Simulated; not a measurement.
BBrCl2 (bromodichloroborane): the energy, rung by rung

BBrCl2: 4 atoms, total charge 0, spin state singlet. As SMILES, `ClB(Cl)Br`. The coordinates come from a PBE0-D4/def2-TZVP relaxation. The run starts from this shape.

| atom | x (Å) | y (Å) | z (Å) |
| --- | --- | --- | --- |
| Cl | 0.5821 | 0.6660 | 1.5108 |
| B | 0.0372 | -0.0381 | 0.0221 |
| Cl | 0.4443 | -1.6792 | -0.3656 |
| Br | -1.0081 | 0.9911 | -1.1876 |

Each level gives the adiabatic ionisation energy (to the doublet cation, no zero-point term) (eV). The values are calculated.

```tsv
level	kind	program	value (eV)	CPU time (all runs)
HF/STO-3G	Hartree–Fock	unnamed code	8.83	12 s
HF/3-21G	Hartree–Fock	unnamed code	10.42	23 s
HF/6-31G* (Cartesian functions)	Hartree–Fock	unnamed code	10.18	53 s
PBE/def2-SVP	GGA	unnamed code	10.33	70 s
B3LYP/6-31G* (Cartesian functions)	global hybrid	unnamed code	10.75	65 s
MP2/6-31G* (Cartesian functions)	perturbation theory	unnamed code	10.81	95 s
```

All-electron rows without a relativistic Hamiltonian named are non-relativistic. Spin-orbit coupling, which can split open shells on such heavy atoms by tenths of an eV, is left out. The values span 8.83 to 10.81 eV. In the correlated wave-function rows the outer d shell of Br is correlated, in sets not made for it. Without the sets that lack polarisation functions the rows with a basis span only 10.18 to 10.81 eV. Times are those of the runs behind each value, whatever else they computed, on shared processors: orders of magnitude only.

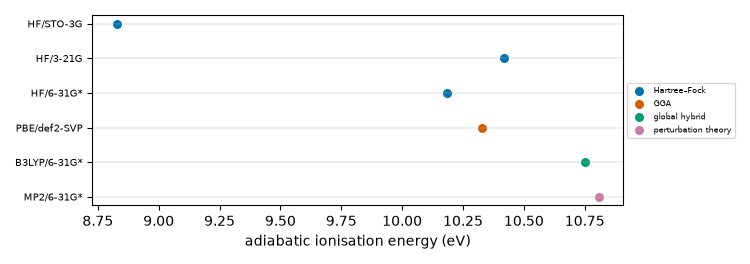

The values of the table, level by level.

Hardware for the timed run behind this: one thread of Arm Neoverse V1. The host was shared with other jobs. The program was a development build.
